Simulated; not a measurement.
# Cl4H2HfS: reaction (ligand exchange), part 4 of 4

Wanted: the energy profile along the reaction (ligand exchange), from relaxed end points and a band of images. Meant to form: Hf1–S6, H8–Cl2; to break: Hf1–Cl2, H8–S6. The start is a guess near the saddle point, from which both ends are pulled out.

RKS LDA/def2-SVP. Earlier steps stand in the parts before.

## (14) Frames and traces

One step in 15; energies are changes from step 0:

| time (fs) | T (K) | potential energy change (meV/atom) | total energy change (meV/atom) | Hf1–S6 (Å) | H8–Cl2 (Å) |
| --- | --- | --- | --- | --- | --- |
| 0.0 | 300 | 0.0 | 0.00 | 2.89 | 2.84 |
| 7.5 | 267 | 3.2 | 0.02 | 2.93 | 2.72 |
| 15.0 | 216 | 8.2 | 0.04 | 2.98 | 2.66 |
| 22.5 | 167 | 12.9 | 0.05 | 3.01 | 2.60 |
| 30.0 | 160 | 13.6 | 0.04 | 3.04 | 2.64 |
| 37.5 | 167 | 12.9 | 0.02 | 3.06 | 2.67 |
| 45.0 | 174 | 12.2 | 0.00 | 3.07 | 2.77 |
| 52.5 | 144 | 15.1 | 0.01 | 3.07 | 2.87 |
| 60.0 | 91 | 20.3 | 0.04 | 3.07 | 2.95 |
| 67.5 | 61 | 23.3 | 0.05 | 3.06 | 3.02 |
| 75.0 | 73 | 22.0 | 0.04 | 3.05 | 3.05 |
| 82.5 | 121 | 17.4 | 0.01 | 3.04 | 3.04 |
| 90.0 | 158 | 13.8 | 0.00 | 3.02 | 3.01 |
| 97.5 | 162 | 13.4 | 0.02 | 3.00 | 2.97 |
| 100.0 | 144 | 15.2 | 0.05 | 2.99 | 2.96 |

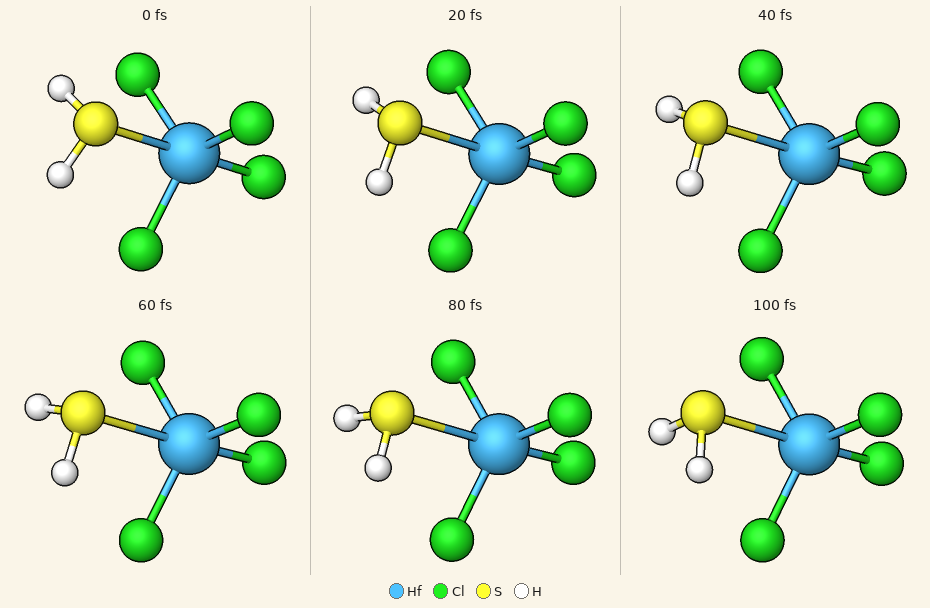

The system at six times, viewed from a chosen angle. Sticks join atoms within a bonding distance in each frame.

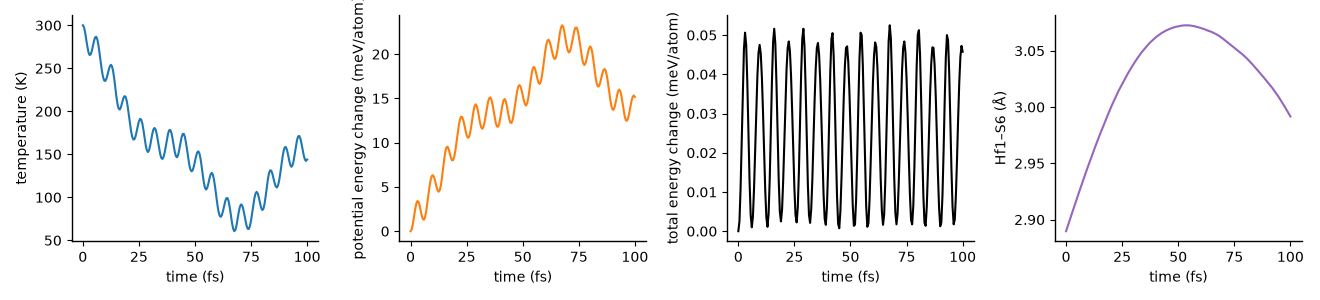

Traces against time; each panel has its own scale.

The last frame stands with the bonds that both ends share.

## (15) A trajectory let go at the top

It starts at the highest inner image of the first converged band: 200 steps of 0.5 fs at constant energy, with velocities drawn for 100 K.

Contents of input.yaml:

```yaml
crystal:
  periodic: [false, false, false]
  atoms:
    - { symbol: Hf, position_ang: [-0.073448, 0.057501, 0.035164] }
    - { symbol: Cl, position_ang: [0.297829, 0.02014, 2.349297] }
    - { symbol: Cl, position_ang: [2.120677, -0.066161, -0.71009] }
    - { symbol: Cl, position_ang: [-0.706634, 2.096632, -0.896487] }
    - { symbol: Cl, position_ang: [-0.929046, -1.877537, -0.976893] }
    - { symbol: S, position_ang: [-2.80301, 0.187024, 0.974864] }
    - { symbol: H, position_ang: [-3.135181, -1.082078, 0.589159] }
    - { symbol: H, position_ang: [-2.53059, -0.208321, 2.255383] }
basis:
  gaussian: { orbitals: def2-SVP }
hamiltonian:
  xc: lda
md:
  timestep: 0.5
  n_steps: 200
  ensemble: nve
  temperature: 100.0
  initial_velocities: maxwell_boltzmann
  seed: 9000
```

The run is started by

```console
dft run input.yaml --threads 4 --pin off --max-ram 5120MiB --backend cpu --events-out ev --progress --plain --runs-dir out
```

The program printed (excerpt; [...] marks lines left out):

```text
Warning: RAYON_NUM_THREADS=4 ignored (pool sized by the plan → 4); use --threads N
[...]
Functional definition: SPW92
[...]
1415 factors; their error is unknown
[...]
mean field -62052.67414206 eV, -2280.3937139077 hartree, gradient 3.2e-5 eV, S^2 0.000000; 0 other end points of the search recorded, 0 dependent functions left out
[...]
reference -62052.67421577 eV, -2280.3937166163 hartree; 49, 49 occupied and 83, 83 virtual orbitals, 1415 factors
[...]
md step    96: t =    48.00 fs  T =    44.3 K  F+E_penalty+E_count = -62052.63072247 eV  E_kin = 0.034380 eV  conserved = -62052.59634209 eV  (31 SCF iters)
md step    97: t =    48.50 fs  T =    43.8 K  F+E_penalty+E_count = -62052.63029416 eV  E_kin = 0.033948 eV  conserved = -62052.59634663 eV  (31 SCF iters)
md step    98: t =    49.00 fs  T =    45.3 K  F+E_penalty+E_count = -62052.63151581 eV  E_kin = 0.035142 eV  conserved = -62052.59637333 eV  (32 SCF iters)
```

## (16) More of the same log: dynamics from the highest image of the converged band

The log, continued (excerpt; [...] marks lines left out):

```text
md step    99: t =    49.50 fs  T =    48.4 K  F+E_penalty+E_count = -62052.63396478 eV  E_kin = 0.037547 eV  conserved = -62052.59641738 eV  (32 SCF iters)
[...]
md step   124: t =    62.00 fs  T =    21.4 K  F+E_penalty+E_count = -62052.61300470 eV  E_kin = 0.016623 eV  conserved = -62052.59638207 eV  (31 SCF iters)
[...]
Atom 4 at    -0.944653    -1.792080    -1.054209 Å, force     0.033983    -0.083470     0.098440 eV/Å
Atom 5 at    -2.802110     0.219585     0.936518 Å, force    -0.072317    -0.516985     0.428182 eV/Å
Atom 6 at    -3.237006    -1.004185     0.438753 Å, force     0.214759     0.432956     0.286277 eV/Å
Atom 7 at    -2.656975    -0.235493     2.248369 Å, force    -0.095131     0.091346    -0.645166 eV/Å
Dipole moment:    -0.693308    -0.210634     0.385465 e Å
```

It took 4 min on 4 threads of Arm Neoverse V2, shared host; peak memory 0.21 GiB.

## (17) The trajectory

One step in 11; energies are changes from step 0:

| time (fs) | T (K) | potential energy change (meV/atom) | total energy change (meV/atom) | Hf1–S6 (Å) | H8–Cl2 (Å) |
| --- | --- | --- | --- | --- | --- |
| 0.0 | 100 | 0.0 | 0.00 | 2.89 | 2.84 |
| 5.5 | 90 | 1.0 | 0.00 | 2.90 | 2.85 |
| 11.0 | 72 | 2.7 | 0.02 | 2.90 | 2.85 |
| 16.5 | 57 | 4.2 | 0.03 | 2.90 | 2.88 |
| 22.0 | 45 | 5.4 | 0.03 | 2.91 | 2.89 |
| 27.5 | 53 | 4.5 | 0.02 | 2.91 | 2.90 |
| 33.0 | 63 | 3.6 | 0.01 | 2.91 | 2.89 |
| 38.5 | 68 | 3.1 | 0.00 | 2.91 | 2.90 |
| 44.0 | 68 | 3.1 | 0.00 | 2.91 | 2.92 |
| 49.5 | 48 | 5.0 | 0.02 | 2.91 | 2.93 |
| 55.0 | 30 | 6.8 | 0.03 | 2.90 | 2.95 |
| 60.5 | 22 | 7.6 | 0.03 | 2.90 | 2.94 |
| 66.0 | 19 | 7.9 | 0.02 | 2.90 | 2.96 |
| 71.5 | 26 | 7.2 | 0.01 | 2.90 | 2.96 |
| 77.0 | 37 | 6.1 | 0.00 | 2.90 | 2.98 |
| 82.5 | 36 | 6.2 | 0.01 | 2.89 | 2.99 |
| 88.0 | 34 | 6.5 | 0.02 | 2.89 | 2.98 |
| 93.5 | 29 | 6.9 | 0.03 | 2.89 | 2.98 |
| 99.0 | 24 | 7.4 | 0.03 | 2.89 | 2.97 |
| 100.0 | 22 | 7.5 | 0.03 | 2.89 | 2.97 |

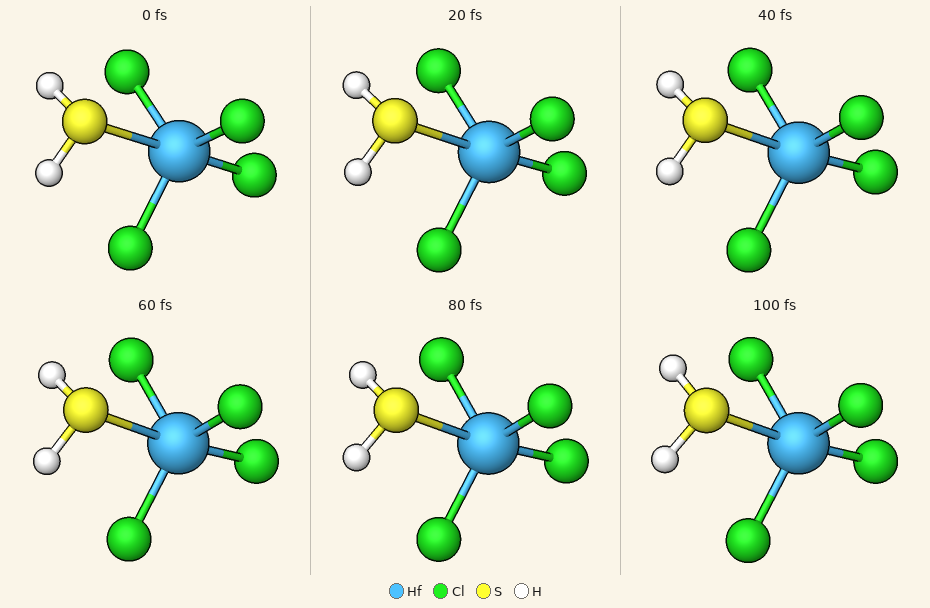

The system at six times, viewed from a chosen angle. Sticks join atoms within a bonding distance in each frame.

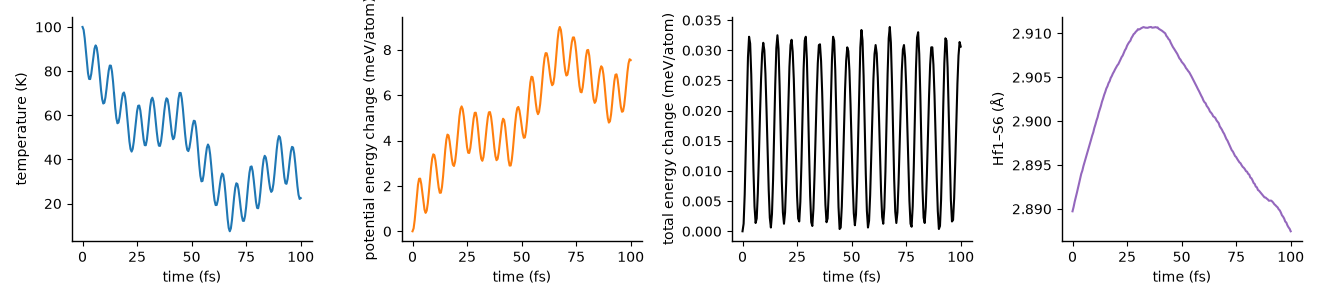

Time series of the run, each on its own scale.

The last frame stands with the bonds that both ends share.

## (18) What came out

What follows sums up all 4 parts.

```
                                quantity                                          value
                                   end A                        6 moves, 0.453 eV lower
                                   end B                       22 moves, 1.179 eV lower
   first band: highest energy, at an end                                       0.000 eV
first band: second end relative to first                                      -0.048 eV
               first band: highest image                      0 of 0 to 8, an end point
             first band: band iterations                                             15
              imaginary modes at the top                                      108i cm⁻¹
                             second band                                        refused
       trajectory at 300 K, after 100 fs  with the bonds that both ends share, at 144 K
       trajectory at 100 K, after 100 fs   with the bonds that both ends share, at 22 K
```

What this shows: In the first band: the band has no top between its ends; the energy falls by 0.048 eV from one end to the other. By distance both ends have the same bonds, so the band makes and breaks none: its barrier isn't that of the reaction aimed at. The image tested for vibrations has 1 imaginary mode over 30 cm⁻¹, but on so flat a path that settles little. Zero-point energy and entropy are left out.
